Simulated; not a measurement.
CoSn3: single-point calculation

CoSn3 (8 atoms in the cell), computed with DFT, r2SCAN, plane waves, PAW, spin-polarised.

The structure was made by swapping elements on the sites of another compound; it need not be a known phase. Figures and captions count atoms from 1; the log counts them from 0 in places.

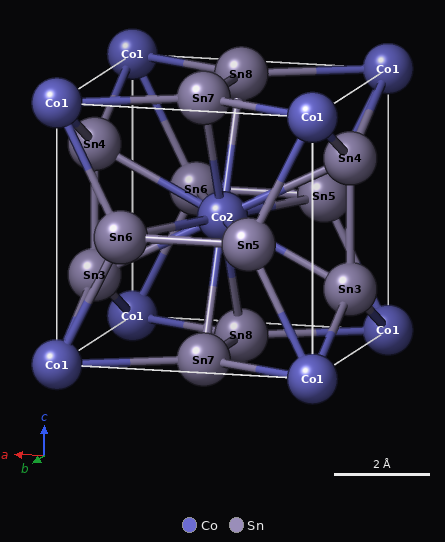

*The structure as given in the input (ball-and-stick view of the cell of the calculation, seen at an oblique angle; atoms are numbered from 1 in the order of the input). An atom can appear more than once, as a periodic image.*

Near neighbours in the periodic cell (some may lie outside the picture): Co has 12 Sn at 3.17 Å; Sn has 4 Co at 3.17 Å and 2 Sn at 2.83 Å.

Input file
```yaml
crystal:
  lattice:
    - [5.6641886962, 0.0, 0.0]
    - [0.0, 5.6641886962, 0.0]
    - [0.0, 0.0, 5.6641886962]
  atoms:
    - { symbol: Co, position: [0.0, 0.0, 0.0], spin: 2.15 }
    - { symbol: Co, position: [0.5, 0.5, 0.5], spin: 2.15 }
    - { symbol: Sn, position: [0.0, 0.5, 0.25] }
    - { symbol: Sn, position: [0.0, 0.5, 0.75] }
    - { symbol: Sn, position: [0.25, 0.0, 0.5] }
    - { symbol: Sn, position: [0.75, 0.0, 0.5] }
    - { symbol: Sn, position: [0.5, 0.75, 0.0] }
    - { symbol: Sn, position: [0.5, 0.25, 0.0] }
basis:
  ecutwfc: 500
kpoints:
  mp_grid: { grid: [8, 8, 8] }
hamiltonian:
  xc: r2scan
scf:
  occupations: { method: gaussian, width: 0.025 }
  n_extra_bands: 16
  mixing: { preconditioner: local_kerker }
output:
  forces: true
  eigenvalues: true
  stress: true
magnetization:
  spin_polarized: true
```

Hardware: 1 thread of Intel Xeon (Granite Rapids), 32 GiB of memory available, shared host.

Launch command:
```bash
dft run input.yaml --threads 1 --pin off --max-ram 3072MiB --backend cpu --events-out ev --progress --plain --runs-dir out
```

Log
```
scf.n_extra_bands = 16 over 59 filled bands (N_el = 118.0): the run solves 75 bands
Engine: dft, x86_64-unknown-linux-gnu
Pseudopotentials: kind: paw
Pseudopotential: Co, paw, valence charge 17, recommended cutoff 500 eV (meta_gga), Co.paw
Pseudopotential: Sn, paw, valence charge 14, recommended cutoff 500 eV (meta_gga), Sn.paw
Functional definition: r2SCAN
  parameter k0 = 0.174
  parameter k1 = 0.065
  parameter a1 = 4.9479
  exchange = r2scan_x(k0 = k0, k1 = k1, a1 = a1)
  correlation = r2scan_c
Crystal: 8 atoms, lattice volume = 181.724 Å³
Basis set: ecut = 500 eV, 4625 PW (Γ), exchange–correlation on 180×180×180 points (64 copies of the dense FFT grid, shifted against one another)
Bands: 75, of which v1, the nominal top of the filled ones, is band 59 counted from 1 (58 counted from 0)
Symmetry: 48 space group operations
Space group: Pm-3n (ITA 223), of the structure as read, at distance tolerance 5.7e-5 Å
Magnetic group: BNS 223.104 (UNI 1606), of the structure as read, at distance tolerance 5.7e-5 Å
k-points: 35 of 512
Non-local potential: Co, projectors of the file, l = 0: 3, l = 1: 2, l = 2: 3, l = 3: 1
Non-local potential: Sn, projectors of the file, l = 0: 2, l = 1: 2, l = 2: 2, l = 3: 2
PAW form: soft (Blöchl's): semilocal exchange-correlation on the pseudo side does not see the compensation charge
PAW frozen core: Co, regenerated for the run's functional (the file was generated under x = pbe(κ = 0.804, μ = 0.2195149727645171), c = pbe(β = 0.06672455060314922))
PAW frozen core: Sn, regenerated for the run's functional (the file was generated under x = pbe(κ = 0.804, μ = 0.2195149727645171), c = pbe(β = 0.06672455060314922))
PAW one-centre angular grid: Co, 590 points (default); XC on 160 Gauss nodes
PAW one-centre angular grid: Sn, 590 points (default); XC on 249 of its mesh's 2787 points in the sphere
Initial density: superposition of atomic densities (chi_scale 0.1, normalization cell)
Starting moments: Σ|m| = 4.3 μB on 2 of 8 sites
Initial wavefunctions: pseudopotential atomic-orbital guess
Functional: x = r2scan, c = r2scan; τ floored in thin density (d = 2e-4 eV/Å³)
spin=Collinear: local-Kerker preconditioning applied to the charge; magnetization (m = ρ↑ − ρ↓) channel mixes plain (no charge-response kernel on spin).
iter 1 solved again at ethr=2.19e-3 eV; its pass at ethr=3.10e-3 eV (dr2=2.58e0 eV) is discarded
SCF iter   1: F=—  HF=-46487.610407 eV  |F-HF|=—  |Δ(HF+E_count)|=         —  Δρ=2.28e-2 (↑2.28e-2 ↓1.88e-2)  dr2=2.97e0  dr2_τ=9.72e-3  dr2_m=8.27e-2  M=3.719 μB ∫|m|=4.467 μB  β_m=1.00  ethr=2.19e-3  ⟨swp⟩=2.4  Hψ=27333  notcnv=0
Mixer restart at iter 1: flushing history
SCF iter   2: F=—  HF=-46488.830611 eV  |F-HF|=—  |Δ(HF+E_count)|=    1.22e0  Δρ=1.20e-2 (↑1.07e-2 ↓1.20e-2)  dr2=1.01e0  dr2_τ=7.18e-3  dr2_m=1.96e-2  M=3.625 μB ∫|m|=4.696 μB  β_m=1.00  ethr=2.19e-3  ⟨swp⟩=2.3  Hψ=7595  notcnv=0  defer=427  κ⁻¹=1.0e0(r=1)
SCF iter   3: F=—  HF=-46489.892237 eV  |F-HF|=—  |Δ(HF+E_count)|=    1.06e0  Δρ=1.06e-2 (↑7.83e-3 ↓1.06e-2)  dr2=3.93e-1  dr2_τ=3.64e-3  dr2_m=4.97e-2  M=3.203 μB ∫|m|=4.742 μB  β_m=1.00  ethr=8.52e-4  ⟨swp⟩=2.7  Hψ=9170  notcnv=0  defer=620  κ⁻¹=1.0e-1(r=2)
SCF iter   4: F=—  HF=-46490.153859 eV  |F-HF|=—  |Δ(HF+E_count)|=   2.62e-1  Δρ=6.51e-3 (↑6.39e-3 ↓6.51e-3)  dr2=1.98e-1  dr2_τ=2.16e-3  dr2_m=1.50e-2  M=3.133 μB ∫|m|=4.701 μB  β_m=1.00  ethr=3.33e-4  ⟨swp⟩=2.2  Hψ=6359  notcnv=0  defer=611  κ⁻¹=2.6e-2(r=3)
SCF iter   5: F=—  HF=-46490.224911 eV  |F-HF|=—  |Δ(HF+E_count)|=         —  Δρ=3.72e-3 (↑3.72e-3 ↓2.06e-3)  dr2=1.65e-2  dr2_τ=5.22e-4  dr2_m=2.49e-3  M=2.981 μB ∫|m|=4.482 μB  β_m=1.00  ethr=1.68e-4  ⟨swp⟩=3.0  Hψ=11056  notcnv=0  defer=600
Mixer restart at iter 5: flushing history
SCF iter   6: F=—  HF=-46490.267021 eV  |F-HF|=—  |Δ(HF+E_count)|=   4.21e-2  Δρ=2.77e-3 (↑2.28e-3 ↓2.77e-3)  dr2=1.74e-2  dr2_τ=5.50e-4  dr2_m=2.61e-4  M=3.032 μB ∫|m|=4.465 μB  β_m=1.00  ethr=1.40e-5  ⟨swp⟩=2.1  Hψ=8557  notcnv=0  defer=599  κ⁻¹=1.0e0(r=1)
SCF iter   7: F=—  HF=-46490.287028 eV  |F-HF|=—  |Δ(HF+E_count)|=   2.00e-2  Δρ=2.57e-3 (↑1.96e-3 ↓2.57e-3)  dr2=1.66e-2  dr2_τ=4.51e-4  dr2_m=2.61e-4  M=3.049 μB ∫|m|=4.470 μB  β_m=1.00  ethr=1.40e-5  ⟨swp⟩=2.0  Hψ=5947  notcnv=0  defer=599  κ⁻¹=2.5e-2(r=2)
SCF iter   8: F=—  HF=-46490.332307 eV  |F-HF|=—  |Δ(HF+E_count)|=   4.53e-2  Δρ=1.30e-3 (↑1.21e-3 ↓1.30e-3)  dr2=9.07e-3  dr2_τ=8.55e-5  dr2_m=2.29e-5  M=3.082 μB ∫|m|=4.495 μB  β_m=1.00  ethr=1.40e-5  ⟨swp⟩=2.0  Hψ=9890  notcnv=0  defer=599  κ⁻¹=4.4e-3(r=3)
SCF iter   9: F=—  HF=-46490.346811 eV  |F-HF|=—  |Δ(HF+E_count)|=   1.45e-2  Δρ=5.56e-4 (↑2.96e-4 ↓5.56e-4)  dr2=4.20e-4  dr2_τ=1.20e-5  dr2_m=9.38e-5  M=3.086 μB ∫|m|=4.497 μB  β_m=1.00  ethr=7.69e-6  ⟨swp⟩=2.1  Hψ=9899  notcnv=0  defer=599  κ⁻¹=1.8e-4(r=4)
SCF iter  10: F=—  HF=-46490.347458 eV  |F-HF|=—  |Δ(HF+E_count)|=   6.47e-4  Δρ=3.26e-4 (↑2.04e-4 ↓3.26e-4)  dr2=2.41e-4  dr2_τ=3.67e-6  dr2_m=1.18e-5  M=3.094 μB ∫|m|=4.486 μB  β_m=1.00  ethr=3.56e-7  ⟨swp⟩=2.0  Hψ=7484  notcnv=0  defer=596  κ⁻¹=1.8e-4(r=5)
SCF iter  11: F=—  HF=-46490.348210 eV  |F-HF|=—  |Δ(HF+E_count)|=   7.52e-4  Δρ=2.28e-4 (↑1.32e-4 ↓2.28e-4)  dr2=9.36e-5  dr2_τ=1.58e-6  dr2_m=5.95e-6  M=3.093 μB ∫|m|=4.471 μB  β_m=1.00  ethr=2.04e-7  ⟨swp⟩=2.1  Hψ=9384  notcnv=0  defer=596  κ⁻¹=1.2e-4(r=6)
SCF iter  12: F=—  HF=-46490.348391 eV  |F-HF|=—  |Δ(HF+E_count)|=   1.81e-4  Δρ=7.00e-5 (↑7.00e-5 ↓6.32e-5)  dr2=8.89e-6  dr2_τ=4.60e-7  dr2_m=1.49e-6  M=3.090 μB ∫|m|=4.465 μB  β_m=1.00  ethr=7.93e-8  ⟨swp⟩=2.0  Hψ=9395  notcnv=0  defer=600  κ⁻¹=8.0e-5(r=7)
SCF iter  13: F=—  HF=-46490.348400 eV  |F-HF|=—  |Δ(HF+E_count)|=   8.82e-6  Δρ=3.27e-5 (↑2.98e-5 ↓3.27e-5)  dr2=3.09e-6  dr2_τ=1.06e-7  dr2_m=5.75e-8  M=3.090 μB ∫|m|=4.467 μB  β_m=1.00  ethr=7.53e-9  ⟨swp⟩=2.0  Hψ=9413  notcnv=0  defer=600  κ⁻¹=7.6e-5(r=8)
SCF iter  14: F=—  HF=-46490.348414 eV  |F-HF|=—  |Δ(HF+E_count)|=   1.43e-5  Δρ=2.09e-5 (↑1.53e-5 ↓2.09e-5)  dr2=6.78e-7  dr2_τ=3.44e-8  dr2_m=1.81e-7  M=3.090 μB ∫|m|=4.466 μB  β_m=1.00  ethr=2.61e-9  ⟨swp⟩=2.0  Hψ=9377  notcnv=0  defer=600  κ⁻¹=5.5e-6(r=8)
SCF iter  15: F=—  HF=-46490.348424 eV  |F-HF|=—  |Δ(HF+E_count)|=   9.80e-6  Δρ=9.55e-6 (↑7.07e-6 ↓9.55e-6)  dr2=2.02e-7  dr2_τ=5.87e-9  dr2_m=1.36e-8  M=3.091 μB ∫|m|=4.465 μB  β_m=1.00  ethr=5.74e-10  ⟨swp⟩=2.0  Hψ=9392  notcnv=0  defer=600  κ⁻¹=2.8e-6(r=8)
SCF iter  16: F=—  HF=-46490.348427 eV  |F-HF|=—  |Δ(HF+E_count)|=   3.21e-6  Δρ=3.06e-6 (↑3.06e-6 ↓2.81e-6)  dr2=2.25e-8  dr2_τ=2.78e-10  dr2_m=1.25e-9  M=3.090 μB ∫|m|=4.465 μB  β_m=1.00  ethr=1.71e-10  ⟨swp⟩=2.3  Hψ=9427  notcnv=0  defer=600  κ⁻¹=2.0e-6(r=8)
SCF iter  17: F=—  HF=-46490.348427 eV  |F-HF|=—  |Δ(HF+E_count)|=   1.60e-7  Δρ=3.48e-6 (↑1.94e-6 ↓3.48e-6)  dr2=2.19e-8  dr2_τ=3.24e-10  dr2_m=2.86e-9  M=3.090 μB ∫|m|=4.465 μB  β_m=1.00  ethr=1.91e-11  ⟨swp⟩=2.0  Hψ=9390  notcnv=0  defer=600  κ⁻¹=3.0e-6(r=8)
SCF iter  18: F=-46490.348427 eV  HF=-46490.348427 eV  |F-HF|=2.29e-9  |Δ(HF+E_count)|=   7.18e-8  Δρ=1.06e-6 (↑8.55e-7 ↓1.06e-6)  dr2=2.57e-9  dr2_τ=1.20e-10  dr2_m=1.07e-10  M=3.090 μB ∫|m|=4.465 μB  ethr=1.86e-11  ⟨swp⟩=9.1  Hψ=25107  notcnv=0
SCF 1 converged in 18 iterations: F = -46490.348427 eV  dr2 = 2.57e-9
  greatest PAW one-centre occupation: 1.006 electrons in one spin orbital (limit 2), on the Co atom at site 1 (counted from 0), in its partial waves of l = 1
Symmetry: 12 space group operations
k-points: 65 of 512
Initial density: read from a saved state, or passed on in memory by an earlier SCF of this step, an earlier step, the calling program or the single point that the run made first
Starting moments: Σ|m| = 4.3 μB on 2 of 8 sites; this step starts from the density that it was given
Initial wavefunctions: those read from a saved state, or passed on in memory by an earlier step or the calling program
spin=Collinear: local-Kerker preconditioning applied to the charge; magnetization (m = ρ↑ − ρ↓) channel mixes plain (no charge-response kernel on spin).
iter 1 solved again at ethr=2.18e-12 eV; its pass at ethr=8.47e-7 eV (dr2=2.57e-9 eV) is discarded
SCF iter   1: F=—  HF=-46490.348427 eV  |F-HF|=—  |Δ(HF+E_count)|=         —  Δρ=1.06e-6 (↑8.54e-7 ↓1.06e-6)  dr2=2.57e-9  dr2_τ=1.20e-10  dr2_m=1.06e-10  M=3.090 μB ∫|m|=4.465 μB  ethr=2.18e-12  ⟨swp⟩=1.0  Hψ=38059  notcnv=0
SCF iter   2: F=-46490.348427 eV  HF=-46490.348428 eV  |F-HF|=7.42e-8  |Δ(HF+E_count)|=   1.16e-8  Δρ=5.82e-6 (↑1.89e-6 ↓5.82e-6)  dr2=9.30e-8  dr2_τ=3.26e-10  dr2_m=6.58e-9  M=3.090 μB ∫|m|=4.465 μB  ethr=2.18e-12  ⟨swp⟩=1.2  Hψ=34217  notcnv=0
SCF 2 converged in 2 iterations: F = -46490.348427 eV  dr2 = 9.30e-8
this state was not tested for a lower state beside it, because the mixer in use, unlike msr1, does not test its closes by its own steps (another_mixer; see scf.mixing.algorithm and scf.lower_state_search)
SCF converged after 18 iterations
Magnetization: 3.0903 μB (60.5451 up, 57.4549 down)
Absolute magnetization: 4.4686 μB (∫|ρ↑−ρ↓|, with the PAW one-centre terms)
Spin contamination: 0.5903 ħ² per cell (⟨S²⟩ above its minimum at these occupations)
Per-site moments (μB) at R_I (Å): [(1.8474364469773905, 1.306130817965439), (1.8474364469773898, 1.306130817965439), (-0.025694423458066773, 1.16823891859125), (-0.025694423458066717, 1.16823891859125), (-0.025694423458066606, 1.16823891859125), (-0.02569442345806723, 1.16823891859125), (-0.02569442345806692, 1.16823891859125), (-0.02569442345806738, 1.16823891859125)]
Free energy (F): -46490.348427 eV
Harris-Foulkes:  -46490.348427 eV  (|F-HF|=2.29e-9)
Internal energy: -46490.346726 eV  (E = F + TS)
E sigma→0 (E₀):  -46490.347577 eV
Entropy (-TS):   -0.001701 eV (-0.213 meV/atom)
Fermi energy:    12.170827 eV
--- Per-component energies (eV) ---
  E_band       = -1188.658207
  E_kinetic    = 2014.809101
  E_local      = -12035.367531  (includes V_loc(G=0)·N_el)
  E_nonlocal   = 741.670765
  E_hartree    = 6157.185606
  E_xc         = -2557.983744
  E_vxc        = -1079.230600  (∫ρ·V_xc dr)
  E_paw        = -28013.458390  (= ΣΔE_a)
  E_vpaw       = -3214.211210  (= ΣTr[D̂ρ^β])
  E_aug_tail   = 0.000071  (compensation charges beyond the density's cutoff)
  E_vtau       = 69.295570  (kinetic-family band-sum trace: ∫τ·v_τ [+ j·A + Jᵃ·Aᵃ] dr)
  E_ewald      = -12801.024112
  E_core_change = 3.821507  (= ΣΔE_core)
  E_smearing   = -0.001701  (= −TS)
  E_closure    = -0.000000  (closes the sum)
  Σ components = -46490.348427   (vs F -46490.348427, Δ=0.00e0)
--- Forces (eV/Å), atoms counted from 1 ---
  atom   1  Co     0.00000000     0.00000000    -0.00000000
  atom   2  Co     0.00000000    -0.00000000    -0.00000000
  atom   3  Sn    -0.00000000     0.00000000     0.00000000
  atom   4  Sn     0.00000000     0.00000000     0.00000000
  atom   5  Sn     0.00000000    -0.00000000     0.00000000
  atom   6  Sn    -0.00000000     0.00000000     0.00000000
  atom   7  Sn     0.00000000    -0.00000000     0.00000000
  atom   8  Sn    -0.00000000     0.00000000     0.00000000
  max |Σ_I F_I| component: 1.39e-17 eV/Å
--- Stress (GPa, compression-positive) ---
        0.001135       0.000000       0.000000
       -0.000000       0.001135       0.000000
        0.000000       0.000000       0.001135
  P = ⅓ Tr σ = 0.0011 GPa (0.011 kbar)
--- Band table (eV; the first three rows and the last of 70) ---
  k-point 0 ↑: bands = ["-87.6417", "-87.6417", "-49.5045", "-49.5045", "-49.5045", "-49.5045", "-49.5045", "-49.5045", "-10.6164", "-10.6017", "-10.6017", "-10.3809", "-10.3809", "-10.3809", "-10.2884", "-10.2884", "-10.2884", "-10.2443", "-10.1891", "-10.1891", "-10.1891", "-10.1857", "-10.1857", "-10.1723", "-10.1344", "-10.1344", "-10.1344", "-10.0948", "-10.0948", "-10.0604", "-10.0604", "-10.0604", "-10.0572", "-10.0572", "-10.0572", "-9.9079", "-9.9079", "-9.9079", "0.1910", "3.8319", "3.8319", "6.1330", "6.1330", "6.1330", "7.8811", "8.0339", "8.0339", "9.2899", "9.2899", "9.2899", "9.2914", "9.2914", "9.7452", "9.7452", "9.7452", "9.9399", "9.9399", "10.0436", "10.0436", "10.0436", "12.5674", "12.5674", "12.5674", "13.0368", "13.0368", "13.0368", "13.8551", "14.8885", "16.1080", "16.1080", "16.1080", "18.0348", "18.0348", "18.0348", "19.3952"]
  k-point 1 ↑: bands = ["-87.6417", "-87.6417", "-49.5045", "-49.5045", "-49.5045", "-49.5045", "-49.5045", "-49.5045", "-10.6126", "-10.6020", "-10.5792", "-10.3789", "-10.3755", "-10.3755", "-10.2943", "-10.2843", "-10.2843", "-10.2411", "-10.1905", "-10.1905", "-10.1891", "-10.1848", "-10.1835", "-10.1702", "-10.1354", "-10.1333", "-10.1333", "-10.0991", "-10.0978", "-10.0689", "-10.0689", "-10.0593", "-10.0593", "-10.0585", "-10.0550", "-9.9349", "-9.9070", "-9.9070", "0.2685", "3.5061", "3.9067", "6.1667", "6.1989", "6.1989", "7.6663", "8.0641", "8.2846", "9.0294", "9.0294", "9.2701", "9.2857", "9.3121", "9.5860", "9.7325", "9.7374", "9.7645", "9.7645", "10.2070", "10.2070", "11.0243", "12.0365", "12.0365", "12.2975", "13.0908", "13.8505", "13.8505", "14.5101", "14.6116", "15.5769", "15.5769", "15.7946", "18.5054", "18.6825", "18.6825", "19.1460"]
  k-point 2 ↑: bands = ["-87.6417", "-87.6417", "-49.5045", "-49.5045", "-49.5045", "-49.5045", "-49.5045", "-49.5045", "-10.6104", "-10.6030", "-10.5062", "-10.3728", "-10.3630", "-10.3630", "-10.3092", "-10.2706", "-10.2706", "-10.2320", "-10.1934", "-10.1934", "-10.1902", "-10.1825", "-10.1793", "-10.1649", "-10.1385", "-10.1309", "-10.1309", "-10.1082", "-10.1046", "-10.0963", "-10.0963", "-10.0610", "-10.0610", "-10.0545", "-10.0513", "-10.0115", "-9.9049", "-9.9049", "0.5007", "2.8121", "4.1306", "6.0980", "6.3883", "6.3883", "7.1709", "8.1266", "8.5353", "8.5353", "8.8119", "9.1718", "9.2809", "9.3454", "9.3731", "9.6947", "9.8238", "9.8238", "9.9965", "10.3448", "10.3448", "11.7564", "11.7564", "12.0993", "12.2608", "13.2568", "14.2187", "14.6155", "14.6155", "15.1243", "15.1243", "15.1583", "15.7196", "17.2270", "19.5517", "19.8445", "19.8445"]
  k-point 34 ↓: bands = ["-84.6760", "-84.6760", "-46.6266", "-46.6266", "-46.6266", "-46.6266", "-46.6266", "-46.6266", "-10.2704", "-10.2704", "-10.2704", "-10.2704", "-10.2704", "-10.2704", "-10.2422", "-10.2422", "-10.2422", "-10.2422", "-10.2422", "-10.2422", "-10.2190", "-10.2190", "-10.2190", "-10.2190", "-10.1788", "-10.1788", "-10.1578", "-10.1578", "-10.1578", "-10.1578", "-10.1578", "-10.1578", "-10.1279", "-10.1279", "-10.1279", "-10.1279", "-10.1279", "-10.1279", "3.4303", "3.4303", "3.4303", "3.4303", "3.4303", "3.4303", "6.5888", "6.5888", "11.0142", "11.0142", "11.0142", "11.0142", "11.0142", "11.0142", "12.0688", "12.0688", "12.0688", "12.0688", "13.6561", "13.6561", "13.6561", "13.6561", "13.6561", "13.6561", "14.9949", "14.9949", "14.9949", "14.9949", "14.9949", "14.9949", "16.1297", "16.1297", "16.1297", "16.1297", "17.5240", "17.5240", "17.5240"]
```

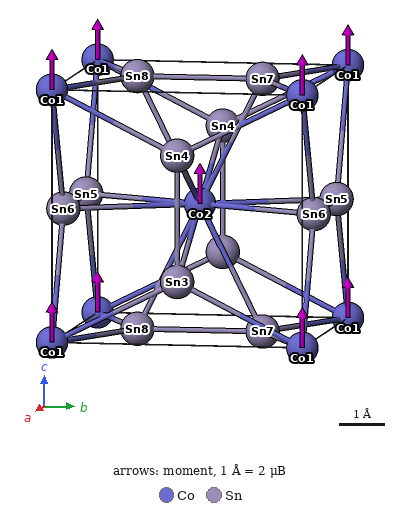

*Magnetic moments of the sites as pink arrows (ball-and-stick view of the cell of the calculation, seen slightly off an axis; atoms are numbered from 1 in the order of the input); small moments hardly show. The run is collinear, so the axis drawn is arbitrary.*

Site moments: Co1, Co2 (1.85 μB). They are counted near the atoms and needn't add up to the moment of the cell.

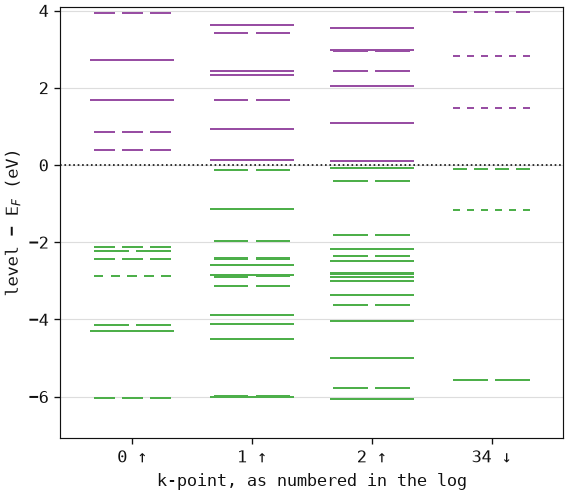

*Kohn–Sham levels near the Fermi level (dotted) at the few k-points that the log prints; levels within 0.02 eV of each other stand side by side.*

The system is metallic on the full mesh.

Results in brief

| quantity | value |
| --- | --- |
| outcome | converged |
| space group (tolerance 0.01 Å) | Pm-3n (223) |
| electrons treated | 118 |
| free energy | −46490.3484 eV |
| Fermi energy | 12.171 eV |
| gap on the k-point mesh | none (metallic) |
| net moment of the cell | 3.09 μB |
| integrated absolute moment | 4.47 μB |
| pressure | 0.00 GPa |
| largest force (length of the vector) | under 0.001 eV/Å |
| wall time | 3 min |
| peak memory | 1.8 GiB |

Notes

Settings chosen away from the usual ones: scf.occupations.width set to 0.025 (from 0.1); scf.n_extra_bands set to 16; scf.mixing.preconditioner set to local_kerker. Notes on the run: the search outside the symmetry group is no proof of a minimum; the state was not tested for a lower one.
